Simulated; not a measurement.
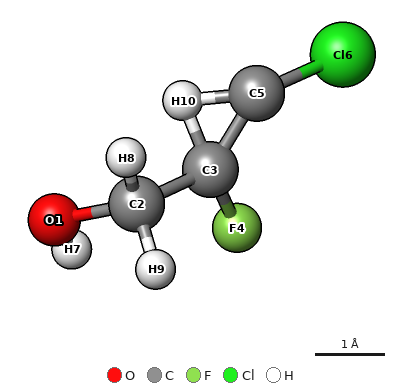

Starting structure of C$_{3}$H$_{4}$ClFO. Style: ball-and-stick. Shown from a free direction.

The run was meant to prepare an end point of a later path (hydrogen shift) calculation, from a guessed geometry; whether the relaxed structure still is that end point isn't judged here.

Computed with an electronic-structure code, RKS PBE-D4/6-31G*.

Input file:
```yaml
crystal:
  periodic: [false, false, false]
  atoms:
    - { symbol: O, position_ang: [-0.6438, -1.8484, 0.5544] }
    - { symbol: C, position_ang: [0.1354, -0.6816, 0.7988] }
    - { symbol: C, position_ang: [0.17, 0.1931, -0.4283] }
    - { symbol: F, position_ang: [0.7475, -0.3539, -1.5601] }
    - { symbol: C, position_ang: [-0.1746, 1.4652, -0.4418] }
    - { symbol: Cl, position_ang: [-0.0994, 2.4878, -1.8146] }
    - { symbol: H, position_ang: [-0.4045, -2.156, -0.3225] }
    - { symbol: H, position_ang: [-0.2245, -0.1331, 1.6627] }
    - { symbol: H, position_ang: [1.1442, -1.0238, 1.095] }
    - { symbol: H, position_ang: [-0.80202, 0.6109, -0.16616] }
basis:
  gaussian: { orbitals: "6-31G*" }
hamiltonian:
  xc: pbe
  dispersion: d4
relax:
  f_tol: 0.02
  max_steps: 50
```

Run as
```bash
dft run input.yaml --threads 2 --pin off --max-ram 3072MiB --backend cpu --events-out ev --progress --plain --runs-dir out
```

Question: Where does the relaxation end?

Answer: The atom that moves furthest after the best rigid fit is H10 (1.31 Å). Largest moves by element: H 1.31 Å, Cl 0.21 Å, O 0.19 Å, C 0.18 Å, F 0.15 Å. Near-neighbour distances that change, for instance: C3–H10 1.090 → 2.123 Å, C3–F4 1.383 → 1.358 Å, C3–C5 1.318 → 1.341 Å, C5–Cl6 1.713 → 1.734 Å. Bonds break, among them: C3–H10 (1.09 → 2.12 Å). Among the angles between lasting bonds that change: C3–C5–H10 52.7° → 121.3°, Cl6–C5–H10 133.8° → 115.3°, O1–C2–H8 111.7° → 106.9°. After 16 geometry steps the energy has fallen by 408.1 kJ/mol. Largest force component: 8.2 eV/Å at the start, 0.017 eV/Å at the end. The run took 40 s on 2 threads of Intel(R) Xeon(R) Platinum 8259CL CPU @ 2.50GHz (Skylake/Cascade Lake), on a shared host, peak memory 0.24 GiB.

The structure at the end:

```xyz
10

O    -0.6079   -2.0047    0.4605
C     0.1160   -0.8078    0.7362
C     0.1786    0.0987   -0.4565
F     0.7776   -0.4952   -1.5211
C    -0.2821    1.3557   -0.5336
Cl   -0.1452    2.3368   -1.9568
H    -0.1558   -2.4216   -0.3020
H    -0.4044   -0.3016    1.5646
H     1.1531   -1.0294    1.0732
H    -0.7815    1.8291    0.3128
```

The end point in the same view:

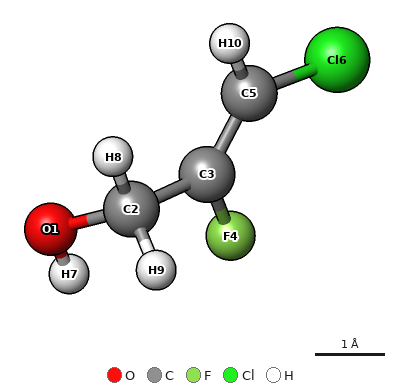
